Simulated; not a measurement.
Run report: SnSe2, band-structure calculation

SnSe2 (slab, 3 atoms in the cell), computed with DFT PBE+D3(BJ), scalar-relativistic, plane waves, PAW, no spin polarisation.

It belongs to a series of runs on one base structure; here: field of +0.20 V/A along the normal, atoms held. Figures and captions count atoms from 1; the log counts them from 0 in places.

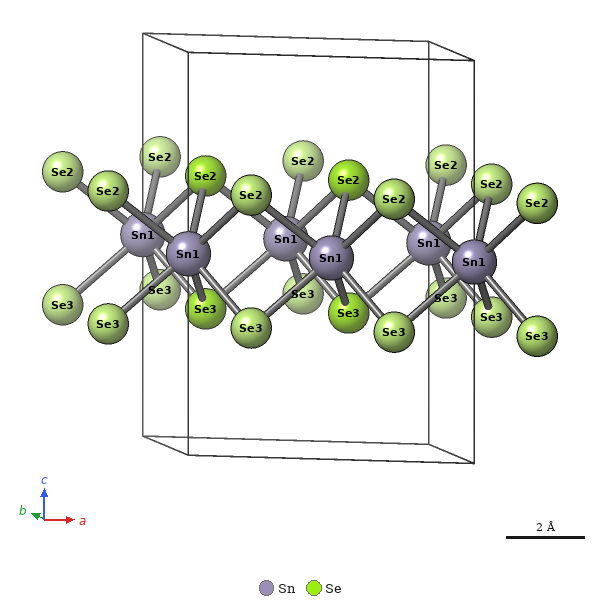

Fig. 1: The input geometry (ball-and-stick view of the 2 × 1 repeat of the cell, with the vacuum cut short, seen slightly off an axis; neighbours outside the cell are drawn fainter; atoms are numbered from 1 in the order of the input). Near neighbours in the crystal (not all of them lie inside the picture): Sn has 6 Se at 2.77 Å; Se has 3 Sn at 2.77 Å.

**The input**
```yaml
crystal:
  lattice:
    - [3.7530366427, 0.0, 0.0]
    - [-1.8765183213, 3.2502250739, 0.0]
    - [0.0, 0.0, 32.0]
  atoms:
    - { symbol: Sn, position: [0.0, 0.0, 0.5] }
    - { symbol: Se, position: [0.3333333333, 0.6666666667, 0.5538707732] }
    - { symbol: Se, position: [0.3333333333, 0.6666666667, 0.4461292268] }
  periodic: [true, true, false]
basis:
  ecutwfc: 420
kpoints:
  mp_grid: { grid: [12, 12, 1] }
  band_path:
    path:
      - [0, 0, 0]
      - [0.5, 0, 0]
      - [0.3333333333333, 0.3333333333333, 0]
      - [0, 0, 0]
    npoints: 8
hamiltonian:
  xc: pbe
  dispersion: d3bj
scf:
  occupations: { method: gaussian, width: 0.1 }
output:
  forces: true
  stress: true
  eigenvalues: true
  write_density: true
  write_potential: true
  elf: true
  volumetric_format: npy
efield:
  axis: 3
  amplitude: 0.2
```

Run on 1 thread of AMD EPYC (Zen 3), 32 GiB of memory available, shared host.

Launch command:
```bash
dft run input.yaml --threads 1 --pin off --max-ram 2560MiB --backend cpu --events-out ev --progress --plain --runs-dir out
```

**Output**
```
Engine: dft, x86_64-unknown-linux-gnu
Pseudopotentials: kind: paw
Pseudopotential: Sn, paw, valence charge 14, recommended cutoff 420 eV (normal), Sn.paw
Pseudopotential: Se, paw, valence charge 16, recommended cutoff 420 eV (normal), Se.paw
Functional definition: PBE
  parameter kappa = 0.804
  parameter beta = 0.06672455060314922
  exchange = pbe_x(kappa = kappa, mu = beta*pi^2/3)
  correlation = pbe_c(beta = beta)
Crystal: 3 atoms, lattice volume = 390.343 Å³
Basis set: ecut = 420 eV, 7643 PW (Γ), exchange–correlation on 54×54×432 points (8 copies of the dense FFT grid, shifted against one another)
Bands: 28, of which v1, the nominal top of the filled ones, is band 23 counted from 1 (22 counted from 0)
Symmetry: 6 space group operations
k-points: 19 of 144 (time reversal used)
Non-local potential: Sn, projectors of the file, l = 0: 2, l = 1: 2, l = 2: 2, l = 3: 2
Non-local potential: Se, projectors of the file, l = 0: 2, l = 1: 2, l = 2: 3, l = 3: 1
PAW form: soft (Blöchl's): semilocal exchange-correlation on the pseudo side does not see the compensation charge
PAW one-centre angular grid: Sn, 590 points (default); XC on 64 Gauss nodes
PAW one-centre angular grid: Se, 590 points (default); XC on 64 Gauss nodes
Initial density: superposition of atomic densities (neutral atoms: chi_scale 0, normalization atom, screened)
Initial wavefunctions: pseudopotential atomic-orbital guess
Functional: x = pbe(κ = 0.804, μ = 0.2195149727645171), c = pbe(β = 0.06672455060314922)
iter 1 solved again at ethr=2.91e-3 eV; its pass at ethr=3.10e-3 eV (dr2=1.34e0 eV) is discarded
SCF iter   1: F=—  HF=-16963.730492 eV  |F-HF|=—  |Δ(HF+E_count)|=         —  Δρ=1.45e-2  dr2=1.36e0  ethr=2.91e-3  p=0.076 e·Å  V_vac-E_F(+/−)=7.07/4.73 eV  ⟨swp⟩=1.3  Hψ=4136  notcnv=0
efield: sawtooth ramp at fractional position 0.7812 (placed from the atoms, in the widest stretch of the axis that holds none; the zero of the levels goes with the place), width 0.4375; the density the first Hamiltonian is built on has a dipole p = 0.076 e·Å; `efield.dipole_correction` is off, so that where the cell repeats along the axis the dipole's images put a field D = 3.52e-2 V/Å through it; the planar-averaged density in the ramp window peaks in size at 1.9e-6 e/Å³
preconditioner: auto → Resta (q_TF=auto, 1.910 Å⁻¹)  ε∞=1.6  [insulator: Δε(μ)=0.344 eV  Ē_g=9.609 eV  σ=0.100 eV  W_gap=0.98  n_scr=18 (ndim 8)  ℏωp=7.5 eV  f_vac=0.772  D(μ)=0.02/eV (n_scr^D=0)  ε∞_Penn≈1.6  vacuum switching on, ρ_ref=6.7e-3 e/Å³]
SCF iter   2: F=—  HF=-16963.397964 eV  |F-HF|=—  |Δ(HF+E_count)|=   3.33e-1  Δρ=6.35e-3  dr2=2.25e-1  ethr=2.91e-3  p=0.075 e·Å  V_vac-E_F(+/−)=7.00/4.65 eV  ⟨swp⟩=4.3  Hψ=1015  notcnv=0  defer=1
preconditioner: auto → LDOS  [metal: Δε(μ)=0.039 eV  Ē_g=9.346 eV  σ=0.100 eV  W_gap=0.21  n_scr=18 (ndim 8)  ℏωp=7.5 eV  f_vac=0.774  D(μ)=0.83/eV (n_scr^D=6)  β→1.0]
SCF iter   3: F=—  HF=-16963.377716 eV  |F-HF|=—  |Δ(HF+E_count)|=   2.02e-2  Δρ=2.67e-3  dr2=9.48e-2  ethr=4.90e-4  p=0.077 e·Å  V_vac-E_F(+/−)=6.52/4.20 eV  ⟨swp⟩=4.1  Hψ=1398  notcnv=0  defer=15
SCF iter   4: F=—  HF=-16963.359488 eV  |F-HF|=—  |Δ(HF+E_count)|=   1.82e-2  Δρ=6.66e-4  dr2=4.10e-3  ethr=2.06e-4  p=0.077 e·Å  V_vac-E_F(+/−)=6.71/4.38 eV  ⟨swp⟩=3.1  Hψ=884  notcnv=0  defer=15
SCF iter   5: F=—  HF=-16963.358747 eV  |F-HF|=—  |Δ(HF+E_count)|=   7.41e-4  Δρ=1.33e-4  dr2=4.53e-5  ethr=8.92e-6  p=0.076 e·Å  V_vac-E_F(+/−)=6.65/4.33 eV  ⟨swp⟩=3.3  Hψ=889  notcnv=0  defer=15
SCF iter   6: F=—  HF=-16963.358837 eV  |F-HF|=—  |Δ(HF+E_count)|=   9.07e-5  Δρ=4.11e-5  dr2=6.06e-6  ethr=9.84e-8  p=0.077 e·Å  V_vac-E_F(+/−)=6.65/4.33 eV  ⟨swp⟩=3.5  Hψ=1157  notcnv=0  defer=15
SCF iter   7: F=—  HF=-16963.358846 eV  |F-HF|=—  |Δ(HF+E_count)|=   8.14e-6  Δρ=7.80e-6  dr2=2.07e-7  ethr=1.32e-8  p=0.076 e·Å  V_vac-E_F(+/−)=6.65/4.33 eV  ⟨swp⟩=3.6  Hψ=958  notcnv=0  defer=15
SCF iter   8: F=-16963.358846 eV  HF=-16963.358846 eV  |F-HF|=5.94e-9  |Δ(HF+E_count)|=   3.73e-7  Δρ=1.72e-6  dr2=2.64e-8  ethr=2.17e-10  p=0.077 e·Å  V_vac-E_F(+/−)=6.65/4.33 eV  ⟨swp⟩=23.3  Hψ=5273  notcnv=0
SCF 1 converged in 8 iterations: F = -16963.358846 eV  dr2 = 2.64e-8
  greatest PAW one-centre occupation: 1.000 electrons in one spin orbital (limit 2), on the Se atom at site 1 (counted from 0), in its partial waves of l = 2
NSCF: frozen V_eff on 25 k-points
efield: sawtooth ramp at fractional position 0.7812 (kept from the solve that this one continues, or follows in the run), width 0.4375; the density the first Hamiltonian is built on has a dipole p = 0.077 e·Å; `efield.dipole_correction` is off, so that where the cell repeats along the axis the dipole's images put a field D = 3.55e-2 V/Å through it; the planar-averaged density in the ramp window peaks in size at 9.3e-7 e/Å³
SCF converged after 8 iterations
Free energy (F): -16963.358846 eV
Harris-Foulkes:  -16963.358846 eV  (|F-HF|=5.94e-9)
Internal energy: -16963.355158 eV  (E = F + TS)
E sigma→0 (E₀):  -16963.357002 eV
Entropy (-TS):   -0.003688 eV (-1.229 meV/atom)
Fermi energy:    -5.562345 eV
Dipole field:    D = 0.035414 V/Å  (p = 0.076395 e·Å, saw-weighted)
Work function:   not extracted (applied field tilts the vacuum); planar V_es + V_field profile in the machine report
Levels:          The Fermi level and band energies are counted from a zero that moves with the ramp; work functions are not
--- Per-component energies (eV) ---
  E_band       = -1503.153229
  E_kinetic    = 423.570553
  E_local      = -103971.617114  (includes V_loc(G=0)·N_el)
  E_nonlocal   = -1222.513664
  E_hartree    = 51740.836700
  E_xc         = -588.976125
  E_vxc        = -290.060419  (∫ρ·V_xc dr)
  E_paw        = -7963.221858  (= ΣΔE_a)
  E_vpaw       = 75.807916  (= ΣTr[D̂ρ^β])
  E_aug_tail   = -0.001200  (compensation charges beyond the density's cutoff)
  E_efield     = -0.015279  (sawtooth field / dipole correction)
  E_vefield    = -0.015279  (∫n·V_field dr)
  E_ewald      = 44619.344898
  E_disp       = -0.762067  (pairwise vdW)
  E_smearing   = -0.003688  (= −TS)
  E_closure    = -0.000000  (closes the sum)
  Σ components = -16963.358846   (vs F -16963.358846, Δ=0.00e0)
--- Forces (eV/Å), atoms counted from 1 ---
  atom   1  Sn    -0.00000000     0.00000000     0.05337894
  atom   2  Se     0.00000000    -0.00000000    -0.02682408
  atom   3  Se     0.00000000    -0.00000000    -0.02653456
  max |Σ_I F_I| component: 2.03e-5 eV/Å
--- 2D stress c σ (N/m, compression-positive) ---
        0.028760       0.000000       0.000000
        0.000000       0.028760       0.000000
        0.000000       0.000000       0.000000
  P = ½ c Tr σ = 0.0288 N/m
--- Band table (eV; the first three rows and the last of 19) ---
  k-point 0: bands = ["-52.7507", "-52.7507", "-52.7425", "-52.7425", "-52.7098", "-52.7098", "-52.7024", "-52.7024", "-52.6962", "-52.6891", "-27.3823", "-27.3823", "-27.3001", "-27.2936", "-27.2936", "-19.5103", "-18.2824", "-12.1949", "-7.4624", "-6.3759", "-6.3759", "-5.5727", "-5.5727", "-5.0086", "-1.9550", "-1.4147", "-1.4147", "-0.9597"]
  k-point 1: bands = ["-52.7507", "-52.7507", "-52.7425", "-52.7424", "-52.7098", "-52.7098", "-52.7024", "-52.7024", "-52.6962", "-52.6891", "-27.3833", "-27.3786", "-27.2980", "-27.2970", "-27.2942", "-19.4426", "-18.2299", "-12.1830", "-7.4352", "-7.0528", "-6.5173", "-5.9980", "-5.6308", "-4.5349", "-1.7506", "-1.5489", "-1.2609", "-0.8408"]
  k-point 2: bands = ["-52.7507", "-52.7505", "-52.7424", "-52.7423", "-52.7098", "-52.7098", "-52.7024", "-52.7024", "-52.6962", "-52.6890", "-27.3863", "-27.3684", "-27.3062", "-27.2958", "-27.2920", "-19.2461", "-18.0810", "-12.1780", "-8.1045", "-7.5190", "-6.8589", "-6.6889", "-5.7820", "-4.1892", "-2.2469", "-0.9407", "-0.9097", "-0.5548"]
  k-point 18: bands = ["-52.7503", "-52.7502", "-52.7420", "-52.7420", "-52.7099", "-52.7099", "-52.7025", "-52.7025", "-52.6958", "-52.6887", "-27.3703", "-27.3489", "-27.3373", "-27.3155", "-27.2661", "-17.9380", "-17.2274", "-12.9666", "-10.1361", "-9.3458", "-9.0254", "-7.9983", "-5.9857", "-4.7575", "-3.2574", "0.1335", "0.2856", "2.5127"]
```

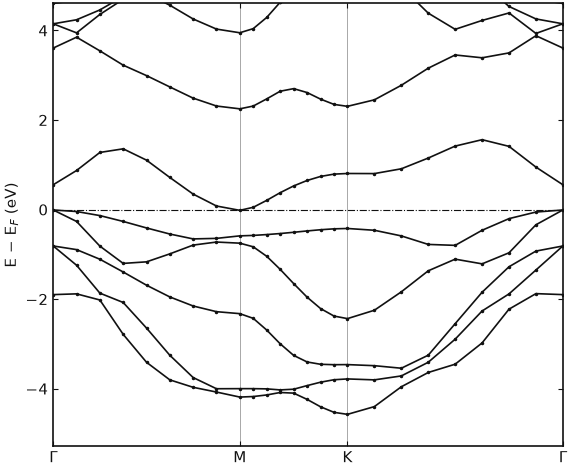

Fig. 2: Band structure along Γ–M–K–Γ, with energies from the Fermi level.

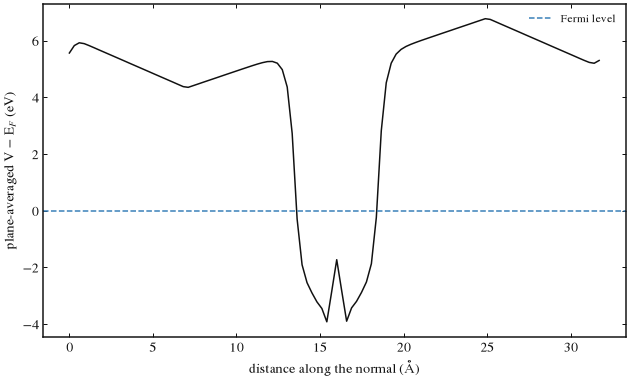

Fig. 3: Plane average of the electrostatic potential energy of an electron across the cell, from the Fermi level.

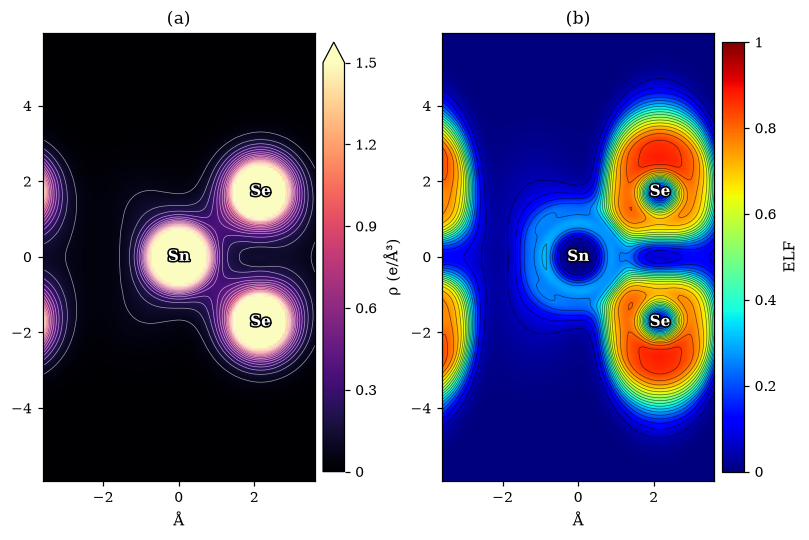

Fig. 4: (a) valence electron density; (b) ELF on the (110) plane of the calculation cell, a cut from vacuum to vacuum. Atoms in the plane: Sn and Se. Sn–Se (2.77 Å): the density is about 0.36 e/Å³ at the midpoint; the ELF is about 0.60 at the midpoint; a polar contact without a shared pair, in a metal. The density dies away to nearly zero in the vacuum. Core electrons are frozen (PAW), so the fields are smoothed inside the atomic spheres.

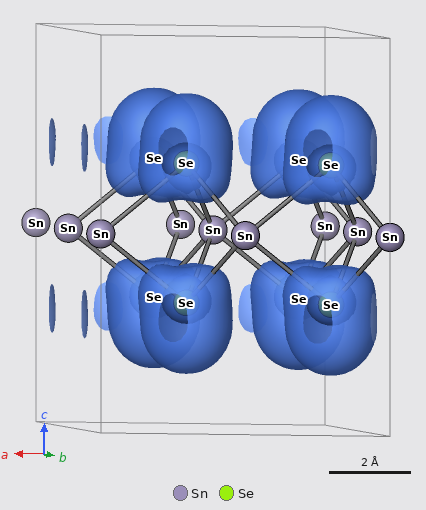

Fig. 5: Isosurface of the electron localisation function at 0.7 (blue), seen at an oblique angle. Core shells and regions of very low density are left out. Sticks mark near contacts. Counts are for one cell; the picture repeats the cell along the surface. Profiles from the grid: Sn–Se (2.77 Å): the ELF is about 0.60 at the midpoint; no shared pair; the contact is polar.

**Key numbers**

| quantity | value |
| --- | --- |
| outcome | converged |
| electrons treated | 46 |
| free energy | −16963.3588 eV |
| Fermi energy | −5.562 eV |
| gap on the k-point mesh | none (metallic) |
| largest force (length of the vector) | 0.053 eV/Å |
| wall time | 27 s |
| peak memory | 0.61 GiB |
